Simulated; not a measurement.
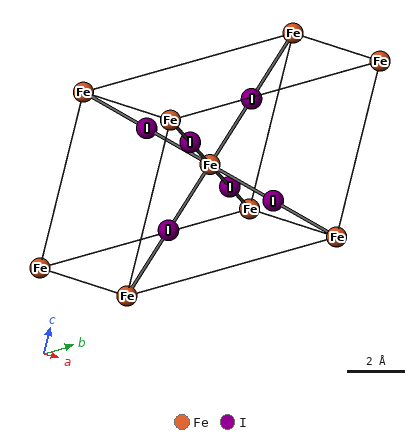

**Figure 1.** The structure as given in the input (ball-and-stick view of the reduced cell, seen slightly off an axis). An atom can appear more than once, as a periodic image. Near neighbours in the periodic cell (some may lie outside the picture): Fe has 6 I at 2.76 Å; I has 2 Fe at 2.76 Å.

## Run report: FeI₃, geometry relaxation (part 1 of 2)

FeI₃ (Pm-3m, 8 atoms in the cell), computed with DFT PBE, scalar-relativistic, plane waves, PAW, spin-polarised.

The structure was built on a prototype by a generator; it need not be a known phase. It belongs to a series of runs on one base structure; here: volume 42.134 Å³/atom. Figures and captions count atoms from 1; the log counts them from 0 in places.

Input file:
```yaml
crystal:
  lattice:
    - [5.5237227137, 0.0, 5.5237227137]
    - [0.0, 5.5237227137, 5.5237227137]
    - [0.0, 0.0, 11.0474454274]
  atoms:
    - { symbol: Fe, position: [0.0, 0.0, 0.0], spin: 3.71 }
    - { symbol: I, position: [0.5, 0.0, 0.75] }
    - { symbol: I, position: [0.0, 0.0, 0.25] }
    - { symbol: I, position: [0.0, 0.5, 0.75] }
    - { symbol: Fe, position: [0.0, 0.0, 0.5], spin: -3.71 }
    - { symbol: I, position: [0.5, 0.0, 0.25] }
    - { symbol: I, position: [0.0, 0.0, 0.75] }
    - { symbol: I, position: [0.0, 0.5, 0.25] }
basis:
  ecutwfc: 420
  ecutrho_ratio: 4
kpoints:
  mp_grid: { grid: [6, 6, 3] }
hamiltonian:
  xc: pbe
scf:
  occupations: { method: gaussian, width: 0.05 }
output:
  forces: true
  stress: true
  eigenvalues: true
  populations: true
magnetization:
  spin_polarized: true
relax:
  f_tol: 0.01
  max_steps: 40
```

Hardware: 2 threads of Arm Neoverse V2, 24 GiB of memory available, shared host.

Launched with:
```bash
dft run input.yaml --threads 2 --pin off --max-ram 2662MiB --backend cpu --events-out ev --progress --plain --runs-dir out
```

Output:
```
Warning: output.stress: scf.convergence.dr2_threshold = 1e-7 eV (the SCF's general default) is looser than the 8e-10 eV advised for a printed stress (1e-10 eV for each atom of the cell: 8). What an SCF threshold leaves in a stress goes as its square root, and in the free energy as the threshold itself, and one threshold admits the most on a small cell: of the crystals measured, under no hybrid functional and no lock of the moments, on runs that ended without the residual-converged pass, on stresses that held no estimate of that error, the worst erred by over 100 MPa in a component at 1e-7 eV an atom and by under 5 at 1e-10. Every solve of this run answers to scf.convergence.dr2_threshold, and the tensor of one is reported: a single SCF on the reported geometry and on this run's grids (its basis.xc_grid and basis.ecutrho_ratio typed), with scf.convergence.dr2_threshold at 8e-10 eV or tighter, prints it and tightens no other solve. Else set scf.convergence.dr2_threshold to 8e-10 eV or tighter. The threshold is an SCF's pass mark: one that does not reach it within its budget of iterations ends unconverged, or closes short of it on a stop that the run arms, and scf.convergence.dr2_threshold's page says what that costs each kind of run
Engine: dft, aarch64-unknown-linux-gnu
Pseudopotentials: kind: paw
Pseudopotential: Fe, paw, valence charge 16, recommended cutoff 420 eV (normal), Fe.paw
Pseudopotential: I, paw, valence charge 17, recommended cutoff 420 eV (normal), I.paw
Functional definition: PBE
  parameter kappa = 0.804
  parameter beta = 0.06672455060314922
  exchange = pbe_x(kappa = kappa, mu = beta*pi^2/3)
  correlation = pbe_c(beta = beta)
Crystal: 8 atoms, lattice volume = 337.074 Å³
Basis set: ecut = 420 eV, 6615 PW (Γ), exchange–correlation on 108×108×150 points (8 copies of the dense FFT grid, shifted against one another)
Bands: 85, of which v1, the nominal top of the filled ones, is band 67 counted from 1 (66 counted from 0)
Symmetry: 48 space group operations
Space group: Fm-3m (ITA 225), of the structure as read, at distance tolerance 7.0e-5 Å
Magnetic group: BNS 225.121 (UNI 1623), of the structure as read, at distance tolerance 7.0e-5 Å
k-points: 10 of 108
Non-local potential: Fe, projectors of the file, l = 0: 3, l = 1: 2, l = 2: 3, l = 3: 1
Non-local potential: I, projectors of the file, l = 0: 2, l = 1: 2, l = 2: 2, l = 3: 2
PAW form: soft (Blöchl's): semilocal exchange-correlation on the pseudo side does not see the compensation charge
PAW one-centre angular grid: Fe, 590 points (default); XC on 64 Gauss nodes
PAW one-centre angular grid: I, 590 points (default); XC on 64 Gauss nodes
Initial density: superposition of atomic densities (chi_scale 0.1, normalization cell, long waves kept (reshape's long-wave potential 0.02 eV rms))
Starting moments: Σ|m| = 7.42 μB on 2 of 8 sites
Starting magnetic order: antiferromagnet; a translation exchanges its spin sublattices: spin-degenerate at every k-point
Initial wavefunctions: pseudopotential atomic-orbital guess
Functional: x = pbe(κ = 0.804, μ = 0.2195149727645171), c = pbe(β = 0.06672455060314922)
the translation (0, 0, 0.5) carries every atom to within crystal.symmetry.tolerance of an atom of its element with the starting moment reversed, but both spin channels are solved: the dense FFT box has an odd point count along it
SCF iter   1: F=—  HF=-54037.242459 eV  |F-HF|=—  |Δ(HF+E_count)|=         —  Δρ=3.57e-2 (↑3.57e-2 ↓3.57e-2)  dr2=2.04e1  dr2_m=2.48e-1  M=-0.001 μB ∫|m|=6.359 μB  β_m=0.30  ethr=3.10e-3  ⟨swp⟩=8.0  Hψ=7518  notcnv=0  defer=24
Mixer restart at iter 1: flushing history
preconditioner: auto → none  [metal: Δε(μ)=0.018 eV  Ē_g=9.052 eV  σ=0.050 eV  W_gap=0.20  n_scr=64 (ndim 8)  ℏωp=15.4 eV  f_vac=0.255  D(μ)=25.91/eV (n_scr^D=306)  sad-step TF]
SCF iter   2: F=—  HF=-54038.067513 eV  |F-HF|=—  |Δ(HF+E_count)|=   8.25e-1  Δρ=9.71e-3 (↑9.71e-3 ↓9.71e-3)  dr2=2.40e0  dr2_m=2.48e-2  M=-0.000 μB ∫|m|=6.884 μB  β_m=0.34  ethr=3.10e-3  ⟨swp⟩=3.7  Hψ=3596  notcnv=0  defer=196
SCF iter   3: F=—  HF=-54037.902076 eV  |F-HF|=—  |Δ(HF+E_count)|=   1.65e-1  Δρ=7.64e-3 (↑7.64e-3 ↓7.63e-3)  dr2=1.91e-1  dr2_m=4.38e-2  M=-0.000 μB ∫|m|=7.190 μB  β_m=0.42  ethr=1.79e-3  ⟨swp⟩=3.4  Hψ=2530  notcnv=0  defer=212
SCF iter   4: F=—  HF=-54037.885597 eV  |F-HF|=—  |Δ(HF+E_count)|=         —  Δρ=6.10e-3 (↑5.98e-3 ↓6.10e-3)  dr2=1.45e-1  dr2_m=5.35e-2  M=0.002 μB ∫|m|=7.349 μB  β_m=0.42  ethr=1.42e-4  ⟨swp⟩=2.0  Hψ=3408  notcnv=0  defer=212
Mixer restart at iter 4: flushing history
SCF iter   5: F=—  HF=-54037.896997 eV  |F-HF|=—  |Δ(HF+E_count)|=   1.14e-2  Δρ=4.26e-3 (↑4.07e-3 ↓4.26e-3)  dr2=2.67e-1  dr2_m=5.12e-3  M=-0.006 μB ∫|m|=7.149 μB  β_m=0.34  ethr=1.08e-4  ⟨swp⟩=3.0  Hψ=3264  notcnv=0  defer=212
SCF iter   6: F=—  HF=-54037.892792 eV  |F-HF|=—  |Δ(HF+E_count)|=   4.21e-3  Δρ=2.85e-3 (↑2.67e-3 ↓2.85e-3)  dr2=1.99e-2  dr2_m=1.48e-2  M=0.003 μB ∫|m|=7.325 μB  β_m=0.44  ethr=1.08e-4  ⟨swp⟩=3.0  Hψ=3066  notcnv=0  defer=212
SCF iter   7: F=—  HF=-54037.903506 eV  |F-HF|=—  |Δ(HF+E_count)|=   1.07e-2  Δρ=1.95e-3 (↑1.95e-3 ↓9.55e-4)  dr2=1.46e-2  dr2_m=3.10e-3  M=-0.020 μB ∫|m|=7.336 μB  β_m=0.40  ethr=1.48e-5  ⟨swp⟩=2.0  Hψ=2664  notcnv=0  defer=212
SCF iter   8: F=—  HF=-54037.905254 eV  |F-HF|=—  |Δ(HF+E_count)|=   1.75e-3  Δρ=1.17e-3 (↑7.19e-4 ↓1.17e-3)  dr2=1.42e-2  dr2_m=7.98e-4  M=0.028 μB ∫|m|=7.337 μB  β_m=0.29  ethr=1.09e-5  ⟨swp⟩=2.0  Hψ=3115  notcnv=0  defer=212
SCF iter   9: F=—  HF=-54037.904916 eV  |F-HF|=—  |Δ(HF+E_count)|=   3.38e-4  Δρ=2.58e-4 (↑2.18e-4 ↓2.58e-4)  dr2=7.17e-4  dr2_m=5.94e-5  M=0.006 μB ∫|m|=7.335 μB  β_m=0.50  ethr=1.06e-5  ⟨swp⟩=2.0  Hψ=1859  notcnv=0  defer=210
SCF iter  10: F=—  HF=-54037.904927 eV  |F-HF|=—  |Δ(HF+E_count)|=   1.13e-5  Δρ=7.66e-5 (↑7.66e-5 ↓5.58e-5)  dr2=2.35e-5  dr2_m=7.45e-6  M=0.001 μB ∫|m|=7.334 μB  β_m=0.73  ethr=5.35e-7  ⟨swp⟩=2.0  Hψ=1916  notcnv=0  defer=208
SCF iter  11: F=—  HF=-54037.904941 eV  |F-HF|=—  |Δ(HF+E_count)|=   1.34e-5  Δρ=2.89e-5 (↑2.89e-5 ↓2.64e-5)  dr2=1.23e-5  dr2_m=8.93e-7  M=0.000 μB ∫|m|=7.335 μB  β_m=0.64  ethr=1.76e-8  ⟨swp⟩=2.0  Hψ=3057  notcnv=0  defer=208
SCF iter  12: F=—  HF=-54037.904939 eV  |F-HF|=—  |Δ(HF+E_count)|=   1.92e-6  Δρ=1.31e-5 (↑1.31e-5 ↓8.44e-6)  dr2=1.29e-6  dr2_m=7.05e-8  M=0.000 μB ∫|m|=7.336 μB  β_m=0.59  ethr=9.19e-9  ⟨swp⟩=2.0  Hψ=2983  notcnv=0  defer=208
SCF iter  13: F=-54037.904937 eV  HF=-54037.904938 eV  |F-HF|=9.36e-7  |Δ(HF+E_count)|=   2.75e-7  Δρ=1.28e-5 (↑4.50e-6 ↓1.28e-5)  dr2=1.01e-6  dr2_m=1.12e-7  M=0.000 μB ∫|m|=7.336 μB  ethr=9.61e-10  ⟨swp⟩=14.1  Hψ=9667  notcnv=0
SCF 1 converged in 13 iterations: F = -54037.904937 eV  dr2 = 1.01e-6
  greatest PAW one-centre occupation: 1.004 electrons in one spin orbital (limit 2), on the Fe atom at site 0 (counted from 0), in its partial waves of l = 1
relax step   1: F+E_penalty+E_count = -54037.90493750 eV  Δ(F+E_penalty+E_count) = +0.000e0 eV  max|allowed force component| = 4.229e-5 eV/Å  Δτ_max = 0.0000 Å  (13 SCF iters, dr2 threshold 2.50e-6 eV, accepted)
Initial density: handed on by an earlier stage of this run
Starting moments: Σ|m| = 7.42 μB on 2 of 8 sites; this step starts from the density that it was given
Initial wavefunctions: those handed on with the density
the translation (0, 0, 0.5) carries every atom to within crystal.symmetry.tolerance of an atom of its element with the starting moment reversed, but both spin channels are solved: the dense FFT box has an odd point count along it
iter 1 solved again at ethr=6.74e-12 eV; its pass at ethr=3.10e-3 eV (dr2=9.04e-9 eV) is discarded
SCF iter   1: F=—  HF=-54037.904938 eV  |F-HF|=—  |Δ(HF+E_count)|=         —  Δρ=2.10e-6 (↑2.10e-6 ↓1.07e-6)  dr2=8.97e-9  dr2_m=4.79e-9  M=-0.000 μB ∫|m|=7.336 μB  β_m=0.65  ethr=6.74e-12  ⟨swp⟩=1.0  Hψ=4093  notcnv=0
preconditioner: auto → none  [metal: Δε(μ)=0.032 eV  Ē_g=9.114 eV  σ=0.050 eV  W_gap=0.33  n_scr=50 (ndim 8)  ℏωp=15.4 eV  f_vac=0.264  D(μ)=7.51/eV (n_scr^D=58)]
SCF iter   2: F=—  HF=-54037.904938 eV  |F-HF|=—  |Δ(HF+E_count)|=   4.29e-9  Δρ=1.27e-6 (↑8.63e-7 ↓1.27e-6)  dr2=6.99e-9  dr2_m=1.17e-9  M=-0.000 μB ∫|m|=7.336 μB  β_m=0.42  ethr=6.69e-12  ⟨swp⟩=2.3  Hψ=3068  notcnv=0
SCF iter   3: F=—  HF=-54037.904938 eV  |F-HF|=—  |Δ(HF+E_count)|=   2.65e-9  Δρ=6.20e-7 (↑6.20e-7 ↓5.88e-7)  dr2=6.82e-10  dr2_m=8.20e-10  M=-0.000 μB ∫|m|=7.336 μB  β_m=0.51  ethr=5.22e-12  ⟨swp⟩=2.0  Hψ=3043  notcnv=0
SCF iter   4: F=-54037.904938 eV  HF=-54037.904938 eV  |F-HF|=7.80e-9  |Δ(HF+E_count)|=   1.63e-9  Δρ=1.43e-6 (↑3.44e-7 ↓1.43e-6)  dr2=9.06e-9  dr2_m=1.68e-9  M=0.000 μB ∫|m|=7.336 μB  ethr=1.00e-12  ⟨swp⟩=1.0  Hψ=4809  notcnv=0
SCF 2 converged in 4 iterations: F = -54037.904938 eV  dr2 = 9.06e-9
relax step   2: F+E_penalty+E_count = -54037.90493840 eV  Δ(F+E_penalty+E_count) = -9.079e-7 eV  max|allowed force component| = 4.019e-7 eV/Å  Δτ_max = 0.0000 Å  (4 SCF iters, accepted)
```

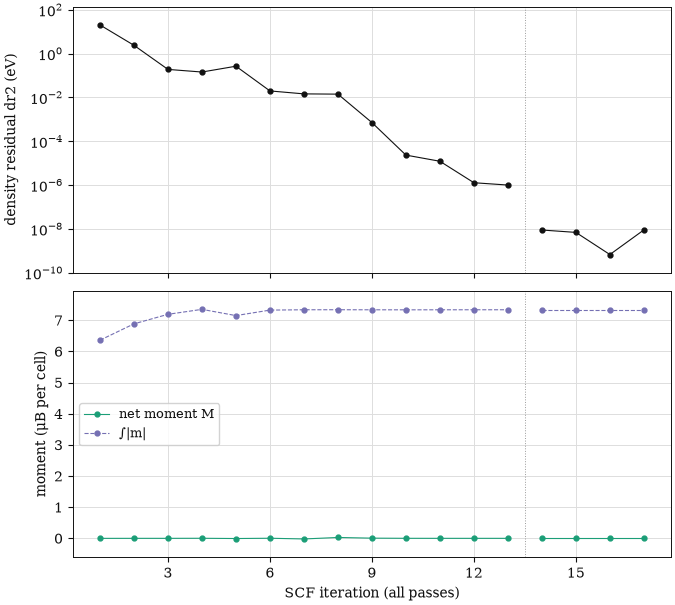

**Figure 2.** Convergence of the self-consistent field: density residual dr2 and magnetic moment against the SCF iteration. The dotted lines part the SCF passes of the relaxation: geometry steps, rejected trials and re-solves on a re-selected basis. The passes take 13 and 4 iterations. The net moment stays at 0.0 μB per cell.

```
SCF converged after 4 iterations
Magnetization: 0.0000 μB (67.0000 up, 67.0000 down)
Absolute magnetization: 7.3322 μB (∫|ρ↑−ρ↓|, with the PAW one-centre terms)
Spin contamination: 4.1501 ħ² per cell (⟨S²⟩ above its minimum at these occupations)
Per-site moments (μB) at R_I (Å): [(3.376455299711314, 1.139267809700625), (-8.427858343088199e-7, 1.139267809700625), (-8.427858337722276e-7, 1.139267809700625), (-8.427858344080301e-7, 1.139267809700625), (-3.3764328365338616, 1.139267809700625), (-8.427858345320735e-7, 1.139267809700625), (-8.427858331384163e-7, 1.139267809700625), (-8.427858345789469e-7, 1.139267809700625)]
Free energy (F): -54037.904938 eV
Harris-Foulkes:  -54037.904938 eV  (|F-HF|=7.80e-9)
Internal energy: -54037.895549 eV  (E = F + TS)
E sigma→0 (E₀):  -54037.900244 eV
Entropy (-TS):   -0.009390 eV (-1.174 meV/atom)
Fermi energy:    4.095835 eV
--- Per-component energies (eV) ---
  E_band       = -3373.013494
  E_kinetic    = 1811.639307
  E_local      = -22635.971368  (includes V_loc(G=0)·N_el)
  E_nonlocal   = -89.790501
  E_hartree    = 10853.735750
  E_xc         = -993.306103
  E_vxc        = -1060.375267  (∫ρ·V_xc dr)
  E_paw        = -31636.643770  (= ΣΔE_a)
  E_vpaw       = -3105.994201  (= ΣTr[D̂ρ^β])
  E_aug_tail   = 0.001576  (compensation charges beyond the density's cutoff)
  E_ewald      = -11347.560438
  E_smearing   = -0.009390  (= −TS)
  E_closure    = -0.000000  (closes the sum)
  Σ components = -54037.904938   (vs F -54037.904938, Δ=0.00e0)
--- Forces (eV/Å), atoms counted from 1 ---
  atom   1  Fe    -0.00000000    -0.00000000    -0.00000000
  atom   2  I      0.00000040     0.00000000     0.00000000
  atom   3  I      0.00000000    -0.00000000     0.00000040
  atom   4  I     -0.00000000     0.00000040     0.00000000
  atom   5  Fe     0.00000000    -0.00000000    -0.00000000
  atom   6  I     -0.00000040     0.00000000    -0.00000000
  atom   7  I     -0.00000000    -0.00000000    -0.00000040
  atom   8  I      0.00000000    -0.00000040     0.00000000
  max |Σ_I F_I| component: 3.31e-24 eV/Å
```

The PBE relaxation behind this (8 atoms in its input) took 53 s of wall time on 2 threads of Arm Neoverse V2. The machine was shared with other jobs. The program was a development build.
